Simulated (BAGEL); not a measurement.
**BCl3F− (SMILES F[B-](Cl)(Cl)Cl) at 3 levels**

Wanted: a comparison of 3 runs (HF/STO-3G, HF/3-21G, HF/6-31G*) of BCl3F−. 

The results are computed with BAGEL 1.2.2.

2 further runs of the same task are left out: 1 that didn't finish, 1 set aside as unsound or not needed.

## 1. The molecule

The species is BCl3F− (5 atoms), meant as a singlet with charge -1. SMILES: `F[B-](Cl)(Cl)Cl`. The B2–Cl3 distance was set to 3.350 Å, away from the relaxed value. At this shape a bond of the SMILES string is far longer than usual.

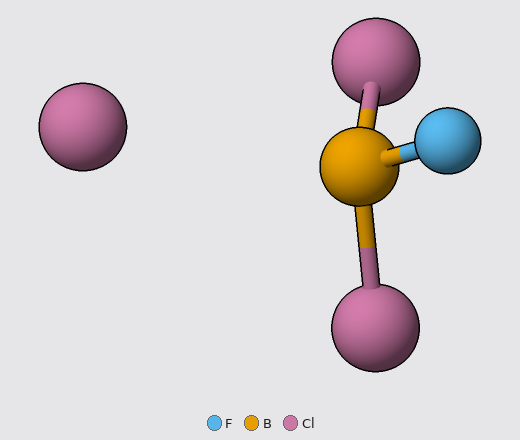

Viewed from a chosen angle; fluorine blue, boron amber, chlorine pink.

## 2. A single-point energy at HF/STO-3G (density fitting with qzvpp-jkfit) (run 1)

The input, hf.json:

```json
{ "bagel" : [

{
  "title" : "molecule",
  "basis" : "sto-3g",
  "df_basis" : "qzvpp-jkfit",
  "angstrom" : true,
  "geometry" : [
    { "atom" : "F", "xyz" : [       1.921094,      -1.444537,      -0.173358 ] },
    { "atom" : "B", "xyz" : [       1.110894,      -0.589827,      -0.864258 ] },
    { "atom" : "Cl", "xyz" : [      -1.256120,       0.596740,       1.187520 ] },
    { "atom" : "Cl", "xyz" : [       0.310724,      -1.497157,      -2.271998 ] },
    { "atom" : "Cl", "xyz" : [       2.121464,       0.825313,      -1.525538 ] }
  ]
},

{ "title" : "hf", "charge" : -1 },

{ "title" : "print", "file" : "orbitals.molden", "orbitals" : true }

]}
```

Command:

```sh
$ BAGEL_NUM_THREADS=1 BAGEL hf.json > hf.out
```

What it wrote:

```text
* using 1 threads per process

  ===============================================================
  ===============================================================

  *** Geometry ***

  { "atom" : "F", "xyz" : [      3.630342,     -2.729779,     -0.327599 ] },
  { "atom" : "B", "xyz" : [      2.099285,     -1.114611,     -1.633211 ] },
  { "atom" : "Cl", "xyz" : [     -2.373723,      1.127675,      2.244088 ] },
  { "atom" : "Cl", "xyz" : [      0.587183,     -2.829217,     -4.293454 ] },
  { "atom" : "Cl", "xyz" : [      4.008986,      1.559616,     -2.882849 ] },

  Number of auxiliary basis functions:      536

  Since a DF basis is specified, we compute 2- and 3-index integrals:
    o Being stored without compression. Storage requirement is 0.006 GB

  Number of basis functions:       37
  Number of electrons      :       65

    * METHOD: MOLECULE                             0.17

  *** RHF ***

  === Nuclear Repulsion ===
   281.4598330667

      * DIIS with orbital gradients will be used.

  === RHF iteration (sto-3g) ===
      0      -1486.03846152          0.01658938           0.04
      1      -1486.16217368          0.00699474           0.03
      2      -1486.18010424          0.00079792           0.03
      3      -1486.18070676          0.00013954           0.03
      4      -1486.18072935          0.00003032           0.03
      5      -1486.18073028          0.00000713           0.03
      6      -1486.18073034          0.00000226           0.03
      7      -1486.18073034          0.00000068           0.04
      8      -1486.18073034          0.00000014           0.03
      9      -1486.18073034          0.00000004           0.03
     10      -1486.18073034          0.00000001           0.03
     11      -1486.18073034          0.00000000           0.03
    * SCF iteration converged.

    * Permanent dipole moment:
           (   -2.507095,     1.314405,     2.013548) a.u.

    * METHOD: HF                                   0.49

    * METHOD: PRINT                                0.00

  ===============================================================
```

It took 0.82 s on 1 thread of Arm Neoverse V2, shared host; peak memory 0.081 GiB.

## 3. The energy at HF/3-21G (density fitting with qzvpp-jkfit) (run 2)

The input, job.json:

```json
{ "bagel" : [

{
  "title" : "molecule",
  "basis" : "3-21g",
  "df_basis" : "qzvpp-jkfit",
  "angstrom" : "true",
  "geometry" : [
    { "atom" : "F", "xyz" : [       1.921094,      -1.444537,      -0.173358 ] },
    { "atom" : "B", "xyz" : [       1.110894,      -0.589827,      -0.864258 ] },
    { "atom" : "Cl", "xyz" : [      -1.256120,       0.596740,       1.187520 ] },
    { "atom" : "Cl", "xyz" : [       0.310724,      -1.497157,      -2.271998 ] },
    { "atom" : "Cl", "xyz" : [       2.121464,       0.825313,      -1.525538 ] }
  ]
},

{
  "title" : "hf",
  "charge" : -1
},

{
  "title" : "print",
  "file" : "orbitals.molden",
  "orbitals" : "true"
}

]}
```

Command:

```sh
$ BAGEL_NUM_THREADS=1 BAGEL job.json > job.out
```

What it wrote:

```text
* using 1 threads per process

  ===============================================================
  ===============================================================

  *** Geometry ***

  { "atom" : "F", "xyz" : [      3.630342,     -2.729779,     -0.327599 ] },
  { "atom" : "B", "xyz" : [      2.099285,     -1.114611,     -1.633211 ] },
  { "atom" : "Cl", "xyz" : [     -2.373723,      1.127675,      2.244088 ] },
  { "atom" : "Cl", "xyz" : [      0.587183,     -2.829217,     -4.293454 ] },
  { "atom" : "Cl", "xyz" : [      4.008986,      1.559616,     -2.882849 ] },

  Number of auxiliary basis functions:      536

  Since a DF basis is specified, we compute 2- and 3-index integrals:
    o Being stored without compression. Storage requirement is 0.014 GB

  Number of basis functions:       57
  Number of electrons      :       65

    * METHOD: MOLECULE                             0.17

  *** RHF ***

  === Nuclear Repulsion ===
   281.4598330667

      * DIIS with orbital gradients will be used.

  === RHF iteration (3-21g) ===
      0      -1495.34914965          0.02056933           0.06
      1      -1495.48147805          0.01231219           0.05
      2      -1495.52212223          0.00109460           0.05
      3      -1495.52278054          0.00037617           0.05
      4      -1495.52287595          0.00006766           0.05
      5      -1495.52287959          0.00001765           0.05
      6      -1495.52287994          0.00000618           0.05
      7      -1495.52287998          0.00000173           0.05
      8      -1495.52287998          0.00000063           0.05
      9      -1495.52287998          0.00000024           0.05
     10      -1495.52287999          0.00000005           0.05
     11      -1495.52287999          0.00000002           0.05
     12      -1495.52287999          0.00000001           0.05
    * SCF iteration converged.

    * Permanent dipole moment:
           (   -2.281661,     1.096171,     2.148087) a.u.

    * METHOD: HF                                   0.81

    * METHOD: PRINT                                0.01

  ===============================================================
```

Wall time 1.2 s (1 thread of Arm Neoverse V2, shared host); peak memory 0.1 GiB.

## 4. The energy at HF/6-31G(d) (density fitting with qzvpp-jkfit, spherical functions) (run 3)

The input, calc.json:

```json
{ "bagel" : [

{
  "title" : "molecule",
  "basis" : "6-31gs.json",
  "df_basis" : "qzvpp-jkfit",
  "angstrom" : true,
  "geometry" : [
    { "atom" : "F", "xyz" : [       1.921094,      -1.444537,      -0.173358 ] },
    { "atom" : "B", "xyz" : [       1.110894,      -0.589827,      -0.864258 ] },
    { "atom" : "Cl", "xyz" : [      -1.256120,       0.596740,       1.187520 ] },
    { "atom" : "Cl", "xyz" : [       0.310724,      -1.497157,      -2.271998 ] },
    { "atom" : "Cl", "xyz" : [       2.121464,       0.825313,      -1.525538 ] }
  ]
},

{
  "title" : "hf",
  "charge" : -1
},

{
  "title" : "print",
  "file" : "orbitals.molden",
  "orbitals" : true
}

]}
```

The basis set 6-31G* is read from a file made from the Basis Set Exchange's data (not shown).

Command:

```sh
$ BAGEL_NUM_THREADS=1 BAGEL calc.json > calc.out
```

What it wrote:

```text
* using 1 threads per process

  ===============================================================
  ===============================================================

  *** Geometry ***

  { "atom" : "F", "xyz" : [      3.630342,     -2.729779,     -0.327599 ] },
  { "atom" : "B", "xyz" : [      2.099285,     -1.114611,     -1.633211 ] },
  { "atom" : "Cl", "xyz" : [     -2.373723,      1.127675,      2.244088 ] },
  { "atom" : "Cl", "xyz" : [      0.587183,     -2.829217,     -4.293454 ] },
  { "atom" : "Cl", "xyz" : [      4.008986,      1.559616,     -2.882849 ] },

  Number of auxiliary basis functions:      536

  Since a DF basis is specified, we compute 2- and 3-index integrals:
    o Being stored without compression. Storage requirement is 0.029 GB

  Number of basis functions:       82
  Number of electrons      :       65

    * METHOD: MOLECULE                             0.24

  *** RHF ***

  === Nuclear Repulsion ===
   281.4598330667

      * DIIS with orbital gradients will be used.

  === RHF iteration (6-31gs.json) ===
      0      -1502.55115995          0.01548192           0.09
      1      -1502.67755446          0.01014232           0.08
      2      -1502.72709640          0.00105996           0.08
      3      -1502.72822248          0.00027222           0.08
      4      -1502.72835392          0.00006983           0.08
      5      -1502.72835956          0.00002431           0.08
      6      -1502.72836031          0.00000936           0.08
      7      -1502.72836044          0.00000197           0.08
      8      -1502.72836045          0.00000072           0.08
      9      -1502.72836045          0.00000032           0.08
     10      -1502.72836045          0.00000008           0.08
     11      -1502.72836045          0.00000002           0.08
     12      -1502.72836045          0.00000001           0.08
    * SCF iteration converged.

    * Permanent dipole moment:
           (   -2.388942,     1.108668,     2.371012) a.u.

    * METHOD: HF                                   1.24

    * METHOD: PRINT                                0.01

  ===============================================================
```

Wall time 1.7 s (1 thread of Arm Neoverse V2, shared host); peak memory 0.13 GiB.

## 5. All runs side by side

| run | level | energy (Eh) | HOMO energy (eV) | LUMO energy (eV) | HOMO–LUMO gap (eV) | wall time |
| --- | --- | --- | --- | --- | --- | --- |
| 1 | HF/STO-3G (density fitting with qzvpp-jkfit) | -1486.180730 | -0.34 | 7.55 | 7.88 | 0.82 s |
| 2 | HF/3-21G (density fitting with qzvpp-jkfit) | -1495.522880 | -4.90 | 4.45 | 9.35 | 1.2 s |
| 3 | HF/6-31G* (density fitting with qzvpp-jkfit, spherical functions) | -1502.728360 | -4.91 | 4.88 | 9.80 | 1.7 s |

## 6. What came out

| quantity | value |
| --- | --- |
| run 3: total energy | -1502.72836 Eh |
| run 3: HOMO energy | -4.91 eV |
| run 3: LUMO energy | 4.88 eV |
| run 3: HOMO–LUMO gap (to an unbound level, set by the basis) | 9.80 eV |

In words: The HOMO–LUMO gap runs from 7.88 eV (HF/STO-3G) to 9.80 eV (HF/6-31G*). The empty levels of an anion lie above zero and hang on the basis. In run 1 the basis is minimal, so the values are rough. All runs together took 3.7 s, the longest 1.7 s.
